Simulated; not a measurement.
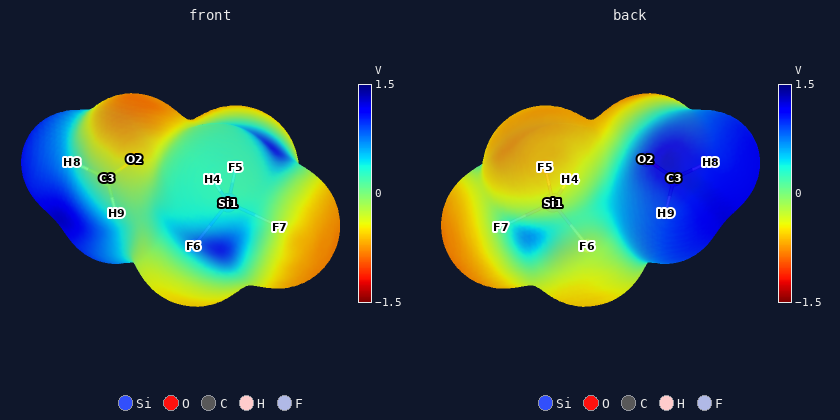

The picture shows: F3HSi···CH2O. The electrostatic potential painted on the density surface at 0.001 e/bohr³, seen from the front and from behind; red is negative and blue positive.

The product side of a reaction path; geometry: PBE0-D4/def2-TZVP; a saddle point, not a minimum.

Method: RKS PBE0-D4/def2-TZVPP.

The calculation's input:

```
crystal:
  periodic: [false, false, false]
  atoms:
    - {symbol: Si, position_ang: [-1.331293, 0.811224, 0.039594]}
    - {symbol: O, position_ang: [1.238597, -0.184509, 0.713978]}
    - {symbol: C, position_ang: [1.738655, -0.996391, -0.012910]}
    - {symbol: H, position_ang: [-0.544898, 1.829938, 0.721929]}
    - {symbol: F, position_ang: [-1.627197, -0.459766, 0.921364]}
    - {symbol: F, position_ang: [-0.698478, 0.346272, -1.331868]}
    - {symbol: F, position_ang: [-2.739555, 1.428838, -0.327448]}
    - {symbol: H, position_ang: [2.705546, -1.472414, 0.235121]}
    - {symbol: H, position_ang: [1.258623, -1.303092, -0.959661]}
basis:
  gaussian: {orbitals: def2-TZVPP}
hamiltonian: {xc: pbe0, dispersion: d4}
output: {orbitals: {seedname: orbitals}}
```

Command:

```sh
dft run in.yaml --threads 8 --pin off --events-out ev --progress --plain --max-ram 19148MiB
```

**Describe the electrostatic potential map.**

The most negative region (about −0.9 V, or −21 kcal/mol for a unit charge) lies over O2, the most positive (about +1.2 V, or +28 kcal/mol for a unit charge) over C3.

Time and hardware: the PBE0-D4/def2-TZVPP run behind this (9 atoms in its input) took 1.5 s of wall time on 8 threads of Intel Xeon Platinum 8488C. The host was shared with other jobs. The program was a development build.
